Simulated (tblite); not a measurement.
Geometry relaxation of C₂H₈FGeO₂ (charge −1) (part 1 of 4)

- system: C₂H₈FGeO₂, charge −1, SMILES C[O][GeH2-]([F])[O]C
- method: GFN2-xTB geometry optimisation, gas phase (tblite 0.8.0)

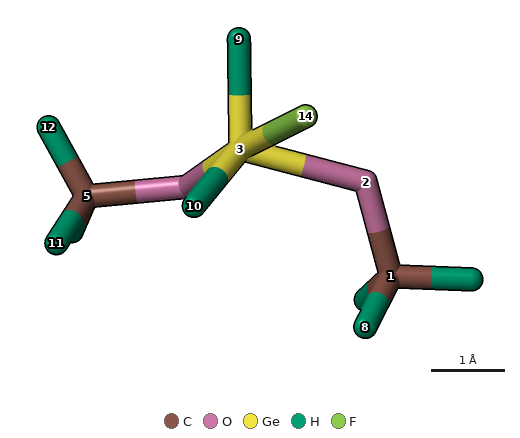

**Figure 1.** The input geometry (stick view, seen at a tilt; atoms are numbered from 1 in the order of the input). Sticks mark near contacts. Bond lengths as drawn: C–H 1.09 to 1.12 Å, C–O 1.39 to 1.40 Å, F–Ge 1.87 Å, Ge–H 1.53 to 1.54 Å and Ge–O 1.76 to 1.80 Å.

### The input
```
{"job": {"kind": "relax", "xc": "GFN2-xTB", "basis": "xTB"}, "charge": -1, "multiplicity": 1}
C     -1.994600    -0.194700    -1.209300
O     -1.843800     0.503500    -0.012400
Ge    -0.197000     0.906900     0.591800
O      0.675300    -0.616200     0.619300
C      2.072500    -0.679200     0.707100
H     -1.564200    -1.194900    -1.191900
H     -3.091700    -0.296800    -1.387500
H     -1.576200     0.377500    -2.057000
H     -0.397300     1.496200     1.990200
H      0.506500     1.831100    -0.411900
H      2.546600    -0.056700    -0.092800
H      2.460100    -0.358400     1.678500
H      2.385000    -1.714600     0.552400
F     -1.219200     2.466000     0.452000
```

The first line tells a small driver script what to run in tblite; the rest is the geometry in Å.

Machine: 1 CPU thread, shared host.

Launched with:
```bash
OMP_NUM_THREADS=1 python <driver script> task.json out
```

### Output
```
step      E/eV     max force
  0    -636.11878    3.616
  1    -636.57787    2.793
  2    -637.11904    1.436
  3    -637.33208    0.827
  4    -637.39980    0.639
  5    -637.42225    0.476
  6    -637.44076    0.270
  7    -637.45204    0.281
  8    -637.45815    0.271
  9    -637.46271    0.212
 10    -637.46807    0.166
 11    -637.47388    0.161
 12    -637.47844    0.141
 13    -637.48105    0.103
 14    -637.48287    0.106
 15    -637.48462    0.113
 16    -637.48631    0.094
 17    -637.48776    0.095
 18    -637.48910    0.110
 19    -637.49097    0.139
 20    -637.49414    0.176
 21    -637.49862    0.173
 22    -637.50249    0.140
 23    -637.50500    0.142
 24    -637.50729    0.148
 25    -637.50947    0.135
 26    -637.51200    0.131
 27    -637.51451    0.149
 28    -637.51681    0.139
 29    -637.51908    0.116
 30    -637.52143    0.122
 31    -637.52341    0.093
 32    -637.52477    0.086
 33    -637.52573    0.083
 34    -637.52667    0.094
 35    -637.52801    0.106
 36    -637.52974    0.124
 37    -637.53166    0.109
 38    -637.53377    0.126
 39    -637.53658    0.150
 40    -637.53990    0.164
 41    -637.54382    0.137
 42    -637.54642    0.138
 43    -637.54919    0.148
 44    -637.55202    0.197
 45    -637.55666    0.206
 46    -637.56268    0.278
 47    -637.57173    0.321
 48    -637.57882    0.309
 49    -637.58930    0.390
 50    -637.59431    0.397
 51    -637.60486    0.163
 52    -637.60937    0.152
 53    -637.61392    0.187
 54    -637.61876    0.179
 55    -637.62297    0.163
 56    -637.62578    0.106
 57    -637.62734    0.101
 58    -637.62845    0.112
 59    -637.62935    0.083
 60    -637.63018    0.064
 61    -637.63101    0.072
 62    -637.63170    0.077
 63    -637.63255    0.075
 64    -637.63367    0.087
 65    -637.63483    0.071
 66    -637.63568    0.074
 67    -637.63631    0.074
 68    -637.63699    0.076
 69    -637.63782    0.082
 70    -637.63886    0.066
 71    -637.63942    0.051
 72    -637.63971    0.043
 73    -637.63997    0.038
 74    -637.64023    0.042
 75    -637.64045    0.039
 76    -637.64066    0.032
 77    -637.64087    0.033
 78    -637.64113    0.039
 79    -637.64150    0.048
 80    -637.64202    0.056
 81    -637.64274    0.066
 82    -637.64365    0.079
 83    -637.64451    0.068
 84    -637.64498    0.081
 85    -637.64533    0.059
 86    -637.64561    0.049
 87    -637.64618    0.038
 88    -637.64638    0.040
 89    -637.64659    0.035
 90    -637.64675    0.034
 91    -637.64699    0.033
 92    -637.64717    0.031
 93    -637.64730    0.031
 94    -637.64738    0.023
 95    -637.64749    0.022
 96    -637.64763    0.037
 97    -637.64779    0.037
 98    -637.64790    0.025
 99    -637.64796    0.019
100    -637.64801    0.018
101    -637.64807    0.022
102    -637.64816    0.028
103    -637.64829    0.031
104    -637.64849    0.038
105    -637.64876    0.041
106    -637.64912    0.044
107    -637.64954    0.049
108    -637.64995    0.039
109    -637.65030    0.038
110    -637.65056    0.032
111    -637.65082    0.046
112    -637.65105    0.051
113    -637.65106    0.098
114    -637.65151    0.048
115    -637.65169    0.030
116    -637.65184    0.021
117    -637.65206    0.033
118    -637.65218    0.034
119    -637.65237    0.038
120    -637.65260    0.042
121    -637.65297    0.053
122    -637.65355    0.064
123    -637.65439    0.102
124    -637.65555    0.174
125    -637.65773    0.264
126    -637.66109    0.272
127    -637.66454    0.473
128    -637.67264    0.363
129    -637.68063    0.606
130    -637.68634    0.412
131    -637.68230    0.629
132    -637.69799    0.438
133    -637.70271    0.121
134    -637.70759    0.114
135    -637.71075    0.331
136    -637.71363    0.092
137    -637.71465    0.117
138    -637.71544    0.113
139    -637.71652    0.091
140    -637.71730    0.067
141    -637.71813    0.042
142    -637.71835    0.038
143    -637.71864    0.029
144    -637.71875    0.026
145    -637.71886    0.025
146    -637.71901    0.028
147    -637.71926    0.034
148    -637.71960    0.049
149    -637.71993    0.049
150    -637.72030    0.031
151    -637.72047    0.026
152    -637.72064    0.034
153    -637.72081    0.035
154    -637.72098    0.047
155    -637.72120    0.041
156    -637.72145    0.049
157    -637.72184    0.067
158    -637.72214    0.054
159    -637.72251    0.029
160    -637.72269    0.033
161    -637.72286    0.039
162    -637.72299    0.042
163    -637.72316    0.041
164    -637.72332    0.032
165    -637.72352    0.032
166    -637.72373    0.033
167    -637.72404    0.035
168    -637.72446    0.062
169    -637.72451    0.109
170    -637.72546    0.064
171    -637.72596    0.054
172    -637.72670    0.058
173    -637.72708    0.045
174    -637.72747    0.044
175    -637.72776    0.049
176    -637.72791    0.040
177    -637.72803    0.027
178    -637.72808    0.011
179    -637.72810    0.009
```

### Trajectory as extended XYZ (Å, eV, eV/Å), 57 of the 180 frames kept, from step=0 to step=179
```
14
Properties=species:S:1:pos:R:3:forces:R:3 step=0 energy=-636.11878
C    -1.9946   -0.1947   -1.2093   -0.8780   0.3560   0.0940
O    -1.8438    0.5035   -0.0124    0.0840  -2.6550  -0.8390
Ge   -0.1970    0.9069    0.5918   -1.4330   2.6880   0.0850
O     0.6753   -0.6162    0.6193    1.4040  -1.3210   0.1720
C     2.0725   -0.6792    0.7071   -0.4960   0.1960  -0.6590
H    -1.5642   -1.1949   -1.1919    0.2090  -0.1940  -0.0110
H    -3.0917   -0.2968   -1.3875    0.4240  -0.0290  -0.0110
H    -1.5762    0.3775   -2.0570   -0.0390  -0.2510   0.1330
H    -0.3973    1.4962    1.9902    0.8230  -1.1860   0.4850
H     0.5065    1.8311   -0.4119    1.0410  -0.8830  -0.1570
H     2.5466   -0.0567   -0.0928   -0.1750  -0.2400   0.5250
H     2.4601   -0.3584    1.6785   -0.1060   0.1570   0.0160
H     2.3850   -1.7146    0.5524   -0.0150  -0.1480  -0.0560
F    -1.2192    2.4660    0.4520   -0.8440   3.5090   0.2240
14
Properties=species:S:1:pos:R:3:forces:R:3 step=3 energy=-637.33208
C    -2.0153   -0.2186   -1.2360    0.2640  -0.2620   0.1720
O    -1.8290    0.3573    0.0008   -0.0270   0.2300   0.5590
Ge   -0.3047    1.0807    0.5801   -0.1720  -0.1020  -0.2080
O     0.7095   -0.6771    0.6270   -0.6020   0.5650  -0.0490
C     2.0688   -0.6869    0.6920   -0.0720  -0.1590   0.2190
H    -1.5575   -1.2063   -1.2087    0.0040  -0.3570  -0.4290
H    -3.0906   -0.3026   -1.3959   -0.1860  -0.1100  -0.1280
H    -1.5809    0.3604   -2.0544    0.0240   0.0380  -0.0960
H    -0.3334    1.3991    2.0388    0.1420  -0.3500   0.2200
H     0.5942    1.7609   -0.4275    0.2920  -0.1900  -0.0990
H     2.5444   -0.0603   -0.0713    0.1120   0.1270  -0.1670
H     2.4521   -0.3475    1.6710    0.0410   0.0060   0.0230
H     2.3933   -1.7248    0.5458    0.2640  -0.1050  -0.0460
F    -1.2890    2.7353    0.4667   -0.0850   0.6690   0.0290
14
Properties=species:S:1:pos:R:3:forces:R:3 step=6 energy=-637.44076
C    -2.0080   -0.2379   -1.2257   -0.0170  -0.0360   0.0360
O    -1.8329    0.3313    0.0320   -0.0980   0.0590  -0.0980
Ge   -0.3375    1.1192    0.5690    0.1980  -0.1100   0.0710
O     0.6865   -0.6462    0.6256    0.0460   0.2650  -0.0190
C     2.0547   -0.6926    0.6955   -0.0570   0.1300  -0.0530
H    -1.5563   -1.2371   -1.2486   -0.0530  -0.0150  -0.1420
H    -3.0931   -0.3147   -1.4057    0.1510  -0.1000   0.0270
H    -1.5817    0.3551   -2.0511   -0.0070  -0.0530   0.2140
H    -0.3073    1.3446    2.0612   -0.0410  -0.1150  -0.0890
H     0.6361    1.7269   -0.4379   -0.0420  -0.0400  -0.0010
H     2.5471   -0.0583   -0.0720   -0.0740  -0.0690   0.0470
H     2.4510   -0.3468    1.6710   -0.0690  -0.0710  -0.0280
H     2.4117   -1.7307    0.5416   -0.1270   0.1490   0.0120
F    -1.3083    2.8569    0.4735    0.1910   0.0030   0.0220
14
Properties=species:S:1:pos:R:3:forces:R:3 step=10 energy=-637.46807
C    -2.0057   -0.2469   -1.2170    0.0180   0.0050   0.0110
O    -1.8414    0.3411    0.0294    0.0900  -0.0780   0.0740
Ge   -0.3165    1.1033    0.5710   -0.1080   0.0560  -0.0580
O     0.6810   -0.6014    0.6214   -0.0790  -0.0660  -0.0150
C     2.0448   -0.6742    0.6932   -0.0290   0.0170   0.0130
H    -1.5609   -1.2471   -1.2723    0.0730  -0.0450   0.0790
H    -3.0809   -0.3355   -1.4036   -0.1100  -0.0510  -0.0050
H    -1.5780    0.3523   -2.0242    0.0520   0.0640  -0.0910
H    -0.3133    1.3190    2.0544   -0.0330  -0.0630   0.0480
H     0.6347    1.7188   -0.4422    0.0240   0.0040  -0.0560
H     2.5416   -0.0588   -0.0726    0.0650   0.1340  -0.0550
H     2.4405   -0.3540    1.6710    0.0020   0.0790   0.0670
H     2.3862   -1.7110    0.5407   -0.1250  -0.0680  -0.0460
F    -1.2700    2.8641    0.4791    0.1620   0.0110   0.0340
14
Properties=species:S:1:pos:R:3:forces:R:3 step=13 energy=-637.48105
C    -2.0042   -0.2554   -1.2165    0.0400   0.0030   0.0240
O    -1.8345    0.3245    0.0343   -0.0360   0.0060   0.0510
Ge   -0.3204    1.1125    0.5656    0.0130  -0.0560   0.0140
O     0.6737   -0.5866    0.6166   -0.0650   0.0120  -0.0260
C     2.0365   -0.6578    0.6911   -0.0570  -0.0490  -0.0100
H    -1.5541   -1.2546   -1.2746    0.0720   0.0000   0.0580
H    -3.0833   -0.3577   -1.4012    0.0410   0.0330   0.0000
H    -1.5697    0.3560   -2.0138   -0.0580  -0.0230  -0.0820
H    -0.3207    1.2866    2.0576   -0.0590   0.0000   0.0090
H     0.6400    1.7099   -0.4541   -0.0040   0.0140  -0.0490
H     2.5438   -0.0417   -0.0758   -0.0210   0.0390   0.0710
H     2.4298   -0.3477    1.6766   -0.0060   0.0560  -0.0400
H     2.3450   -1.7024    0.5331    0.0710  -0.0520  -0.0400
F    -1.2200    2.8841    0.4894    0.0690   0.0190   0.0180
14
Properties=species:S:1:pos:R:3:forces:R:3 step=16 energy=-637.48631
C    -1.9987   -0.2570   -1.2131   -0.0070  -0.0100  -0.0020
O    -1.8363    0.3213    0.0407   -0.0180   0.0460  -0.0680
Ge   -0.3188    1.1072    0.5653    0.0370   0.0240   0.0080
O     0.6641   -0.5835    0.6113    0.0590  -0.0660  -0.0110
C     2.0273   -0.6581    0.6890    0.0270   0.0090  -0.0120
H    -1.5409   -1.2550   -1.2648    0.0270   0.0610   0.0230
H    -3.0784   -0.3609   -1.3997    0.0620  -0.0140   0.0170
H    -1.5746    0.3540   -2.0212   -0.0300  -0.0520   0.0510
H    -0.3332    1.2776    2.0594   -0.0370  -0.0060  -0.0050
H     0.6389    1.7096   -0.4646   -0.0320  -0.0380   0.0020
H     2.5406   -0.0306   -0.0673   -0.0740  -0.0360   0.0270
H     2.4241   -0.3386    1.6727   -0.0660  -0.0520  -0.0420
H     2.3392   -1.7049    0.5251    0.0330   0.0860   0.0010
F    -1.1913    2.8886    0.4955    0.0200   0.0470   0.0130
14
Properties=species:S:1:pos:R:3:forces:R:3 step=19 energy=-637.49097
C    -1.9931   -0.2608   -1.2086    0.0000   0.0170   0.0180
O    -1.8396    0.3277    0.0395    0.0370   0.1230  -0.0030
Ge   -0.3136    1.1054    0.5656   -0.0530   0.0090  -0.0050
O     0.6589   -0.5881    0.6035   -0.0570  -0.0650  -0.0090
C     2.0202   -0.6564    0.6855   -0.0120   0.0120   0.0010
H    -1.5223   -1.2494   -1.2531    0.0340  -0.0300   0.0180
H    -3.0673   -0.3700   -1.3960   -0.0840  -0.0870   0.0080
H    -1.5819    0.3457   -2.0216    0.0650   0.0410  -0.0220
H    -0.3514    1.2643    2.0607   -0.0080  -0.0060  -0.0110
H     0.6340    1.7017   -0.4758   -0.0080  -0.0450   0.0090
H     2.5279   -0.0215   -0.0588    0.0190   0.0570  -0.1250
H     2.4083   -0.3375    1.6665   -0.0050  -0.0370   0.1180
H     2.3384   -1.6958    0.5163    0.0670  -0.0290  -0.0110
F    -1.1564    2.9043    0.5044    0.0030   0.0400   0.0140
14
Properties=species:S:1:pos:R:3:forces:R:3 step=22 energy=-637.50249
C    -1.9789   -0.2676   -1.1949    0.0100   0.0400  -0.0460
O    -1.8442    0.3748    0.0286   -0.0970   0.0760  -0.0140
Ge   -0.3115    1.1073    0.5661   -0.0970  -0.0400  -0.0100
O     0.6382   -0.6221    0.5799   -0.0650   0.0760   0.0090
C     2.0000   -0.6495    0.6745   -0.0370  -0.0240   0.0020
H    -1.4624   -1.2344   -1.2131   -0.0400  -0.0110   0.0690
H    -3.0495   -0.4169   -1.3813   -0.0300  -0.1280   0.0470
H    -1.5892    0.3281   -2.0246    0.0760   0.0780  -0.0870
H    -0.4038    1.2260    2.0617    0.0550   0.0100  -0.0230
H     0.6184    1.6653   -0.5037    0.0520  -0.0220   0.0210
H     2.4906    0.0130   -0.0596    0.0390   0.0680  -0.0170
H     2.3591   -0.3467    1.6717    0.0580   0.0220   0.0540
H     2.3570   -1.6719    0.4894    0.0550  -0.0970  -0.0340
F    -1.0618    2.9644    0.5338    0.0190  -0.0490   0.0280
14
Properties=species:S:1:pos:R:3:forces:R:3 step=26 energy=-637.51200
C    -1.9731   -0.2622   -1.1974   -0.0350  -0.0280   0.0160
O    -1.8690    0.4194    0.0103   -0.0520   0.0120  -0.0690
Ge   -0.3234    1.1019    0.5632    0.0200   0.0600  -0.0090
O     0.6251   -0.6326    0.5711    0.0620  -0.0270   0.0250
C     1.9892   -0.6492    0.6691    0.0280   0.0200   0.0020
H    -1.4382   -1.2200   -1.1744    0.0310   0.0690   0.0240
H    -3.0401   -0.4639   -1.3664    0.0480   0.0070  -0.0780
H    -1.5833    0.3279   -2.0386   -0.0890  -0.0910   0.0280
H    -0.4204    1.2137    2.0573    0.0620  -0.0150   0.0120
H     0.6168    1.6423   -0.5100    0.0350  -0.0250   0.0310
H     2.4733    0.0368   -0.0565   -0.0210  -0.0430   0.0910
H     2.3424   -0.3524    1.6760    0.0110  -0.0270  -0.0880
H     2.3736   -1.6670    0.4703   -0.0900   0.0950  -0.0080
F    -1.0106    2.9752    0.5545   -0.0100  -0.0070   0.0230
14
Properties=species:S:1:pos:R:3:forces:R:3 step=29 energy=-637.51908
C    -1.9676   -0.2651   -1.1941   -0.0070  -0.0270   0.0500
O    -1.9028    0.4715   -0.0166    0.0690   0.0610   0.0030
Ge   -0.3337    1.1061    0.5584    0.0060  -0.0080   0.0200
O     0.6108   -0.6483    0.5597   -0.0770   0.0020   0.0170
C     1.9732   -0.6435    0.6613   -0.0530   0.0250   0.0110
H    -1.3928   -1.1932   -1.1223    0.0740   0.0100   0.0020
H    -3.0192   -0.5227   -1.3614   -0.0550   0.0120  -0.0940
H    -1.5945    0.3086   -2.0514   -0.0730  -0.0820  -0.0380
H    -0.4393    1.1837    2.0563    0.0570   0.0010  -0.0040
H     0.6205    1.6067   -0.5212    0.0180   0.0210   0.0220
H     2.4462    0.0675   -0.0379    0.0410   0.0560  -0.0750
H     2.3170   -0.3601    1.6689    0.0530  -0.0210   0.1000
H     2.3741   -1.6449    0.4406   -0.0340  -0.0310  -0.0300
F    -0.9300    3.0036    0.5880   -0.0200  -0.0190   0.0160
14
Properties=species:S:1:pos:R:3:forces:R:3 step=32 energy=-637.52477
C    -1.9705   -0.2676   -1.1906    0.0190   0.0020  -0.0480
O    -1.9181    0.5088   -0.0381    0.0420   0.0150   0.0050
Ge   -0.3393    1.1091    0.5575    0.0240  -0.0190   0.0020
O     0.6016   -0.6552    0.5624   -0.0200   0.0540   0.0210
C     1.9646   -0.6389    0.6605    0.0010  -0.0060   0.0070
H    -1.3668   -1.1730   -1.0931    0.0160  -0.0480   0.0150
H    -3.0147   -0.5490   -1.3744   -0.0240  -0.0170   0.0650
H    -1.6125    0.2854   -2.0655    0.0110  -0.0050  -0.0850
H    -0.4278    1.1777    2.0553    0.0290  -0.0030   0.0300
H     0.6293    1.5942   -0.5149    0.0170   0.0450   0.0080
H     2.4389    0.0830   -0.0322   -0.0440   0.0170  -0.0190
H     2.3189   -0.3703    1.6724   -0.0270  -0.0260   0.0200
H     2.3678   -1.6360    0.4235   -0.0130  -0.0270  -0.0270
F    -0.9092    3.0017    0.6056   -0.0310   0.0180   0.0060
```

Cost: the GFN2-xTB geometry optimisation behind this (14 atoms in its input) needed 1.7 s of wall time on one thread of Arm Neoverse V1. The machine was shared with other jobs.
